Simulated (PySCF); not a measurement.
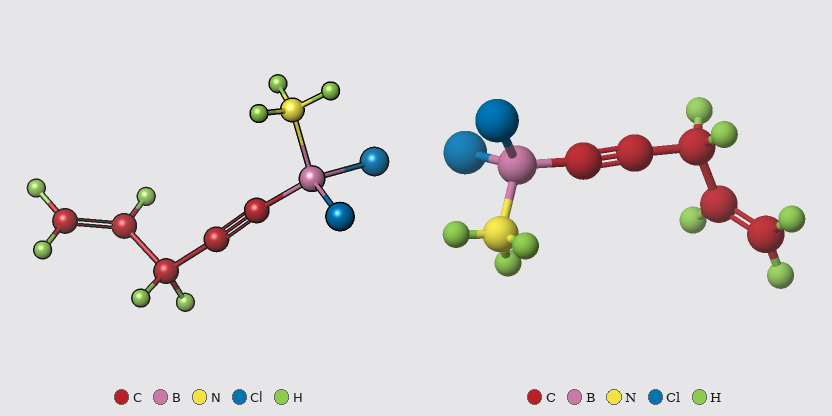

Two views of one molecule.

Computed geometry: GFN2-xTB optimisation. No frequency run is at hand to confirm it as a minimum.

What is the molecular formula?

Answer. C₅H₈BCl₂N, 17 atoms: 5 carbon, 8 hydrogen, 1 boron, 2 chlorine and 1 nitrogen.

Which point group does it belong to?

Answer. C1.

Write the SMILES.

Answer. C=CCC#C[B-]([NH3+])(Cl)Cl

More results for the same structure follow; atom numbers are the same in all pictures, views and colours differ.

Shape

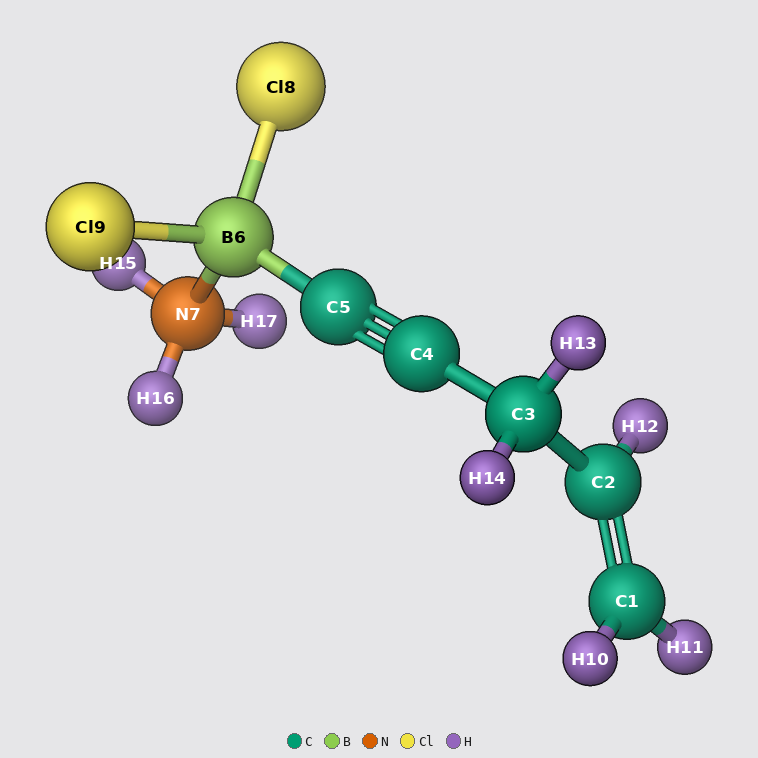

No frequency run is at hand to confirm it as a minimum.

Give these bond angles: C1–C2–C3, C1–C2–H12, C2–C1–H10, C2–C1–H11, C2–C3–C4, C2–C3–H14, C3–C2–H12, C3–C4–C5, C4–C3–H14, C5–B6–Cl8, B6–N7–H17, N7–B6–Cl9.

```json
{"angle": "C1–C2–C3", "degrees": "124.0"}
{"angle": "C1–C2–H12", "degrees": "121.0"}
{"angle": "C2–C1–H10", "degrees": "121.7"}
{"angle": "C2–C1–H11", "degrees": "122.1"}
{"angle": "C2–C3–C4", "degrees": "110.4"}
{"angle": "C2–C3–H14", "degrees": "110.5"}
{"angle": "C3–C2–H12", "degrees": "115.0"}
{"angle": "C3–C4–C5", "degrees": "176.9"}
{"angle": "C4–C3–H14", "degrees": "109.6"}
{"angle": "C5–B6–Cl8", "degrees": "113.6"}
{"angle": "B6–N7–H17", "degrees": "109.9"}
{"angle": "N7–B6–Cl9", "degrees": "102.7"}
```

Dipole moment

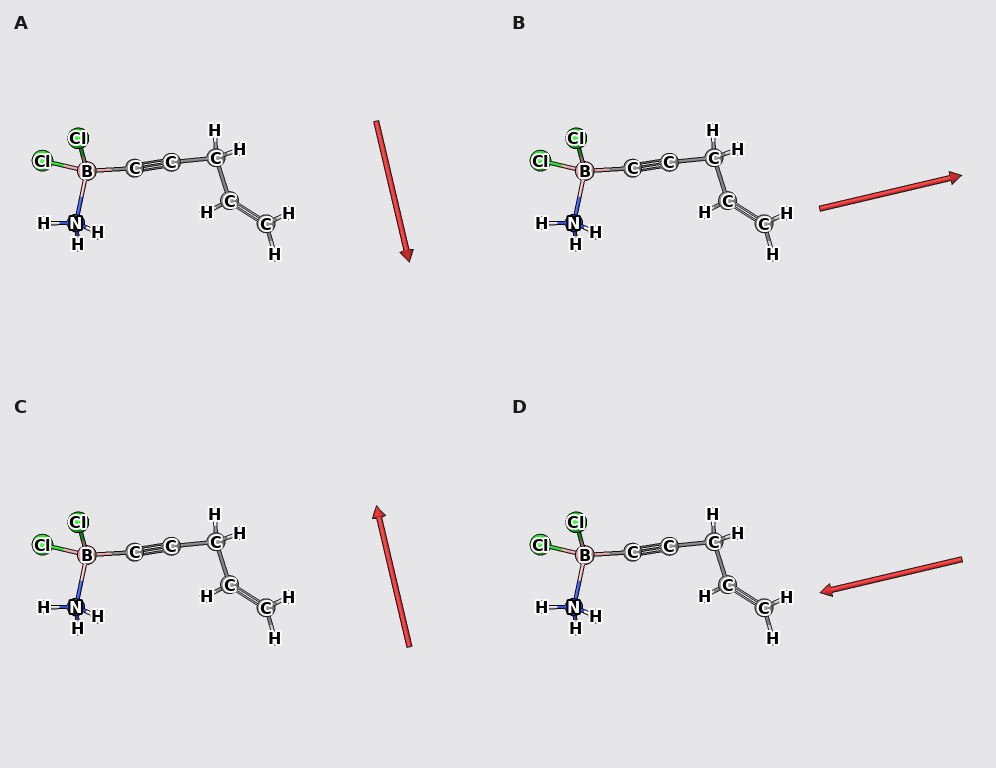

The same molecule four times, each with an arrow. No frequency run is at hand to confirm it as a minimum. Level of theory: PBE0/pcSseg-1, gas phase (PySCF 2.14.0).

Which arrow points along the dipole moment, from the negative to the positive end?

Answer. A. The dipole moment is 6.00 D.

Bond orders

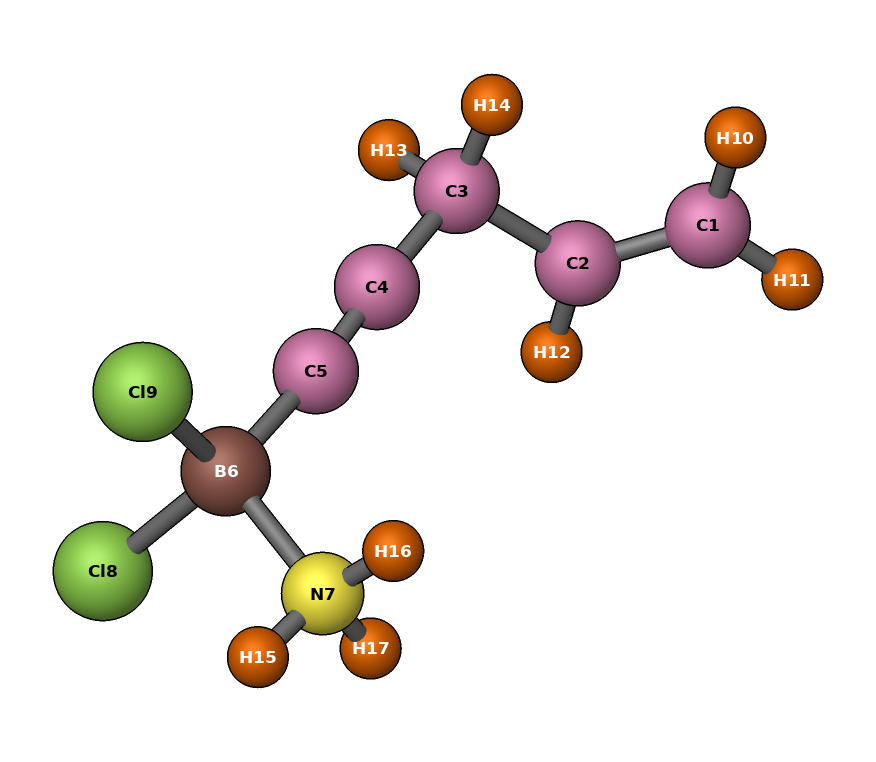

Every bond is drawn as one stick. No frequency run is at hand to confirm it as a minimum. Level of theory: PBE0/pcSseg-1 (PySCF 2.14.0).

Which bond between heavy atoms has the highest Mayer bond order?

Answer. C4–C5, 2.77, at a length of 1.204 Å.

Which bond between heavy atoms has the lowest Mayer bond order?

Answer. B6–N7, 0.57, at 1.649 Å.

List the Mayer bond orders of C1–C2, C2–C3, C3–C4, C4–C5, C5–B6, B6–N7, B6–Cl8, B6–Cl9 (bonds between heavy atoms, one of each equivalent set).

| bond | Mayer order | length (Å) |
| --- | --- | --- |
| C1–C2 | 1.99 | 1.319 |
| C2–C3 | 1.04 | 1.501 |
| C3–C4 | 1.06 | 1.451 |
| C4–C5 | 2.77 | 1.204 |
| C5–B6 | 0.95 | 1.530 |
| B6–N7 | 0.57 | 1.649 |
| B6–Cl8 | 0.94 | 1.848 |
| B6–Cl9 | 0.94 | 1.846 |

Charges

The questions are on Mulliken charges. No frequency run is at hand to confirm it as a minimum. Level of theory: PBE0/pcSseg-1, gas phase (PySCF 2.14.0).

Give the Mulliken charges atom by atom.

```csv
atom,value (e)
C1,−0.15
C2,−0.24
C3,−0.15
C4,−0.19
C5,−0.24
B6,0.58
N7,−0.34
Cl8,−0.31
Cl9,−0.31
H10,0.11
H11,0.12
H12,0.12
H13,0.17
H14,0.15
H15,0.24
H16,0.23
H17,0.23
```

NMR shielding

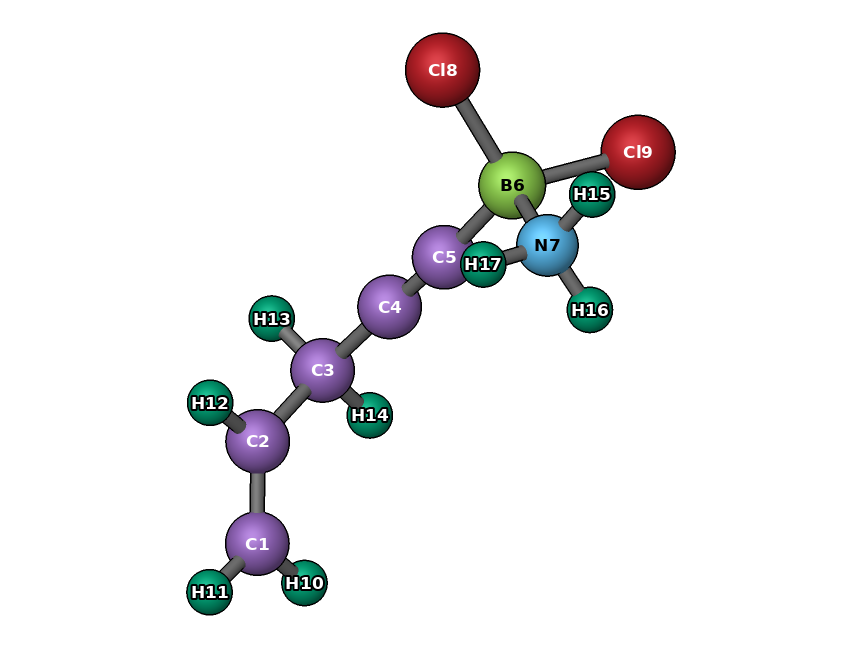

No frequency run is at hand to confirm it as a minimum. Properties computed with GIAO PBE0/pcSseg-1 NMR shielding, non-relativistic, gas phase (PySCF 2.14.0). Principal shieldings σ11 ≤ σ22 ≤ σ33, span Ω = σ33 − σ11, skew κ = 3(σiso − σ22)/Ω.

Give the shielding tensors of the C atoms.

```tsv
atom	σ11	σ22	σ33	σiso	Ω	κ
C1	−46.3	83.3	157.8	64.9	204.1	−0.27
C2	−79.1	54.1	153.7	42.9	232.8	−0.14
C3	144.2	156.1	172.3	157.5	28.0	0.15
C4	−11.7	2.5	242.8	77.9	254.5	0.89
C5	−0.9	16.9	270.5	95.5	271.4	0.87
```

Shieldings and span in ppm.

Mulliken values depend strongly on the basis set and can even reverse the polarity of a bond. The geometry is semi-empirical. Around B such bond lengths and angles can be off by a tenth of an ångström or more and by several degrees, and values that hang on the shape move with them.

The PBE0/pcSseg-1 NMR shielding run behind this (17 atoms in its input) needed 33 s on one thread (processor not recorded).
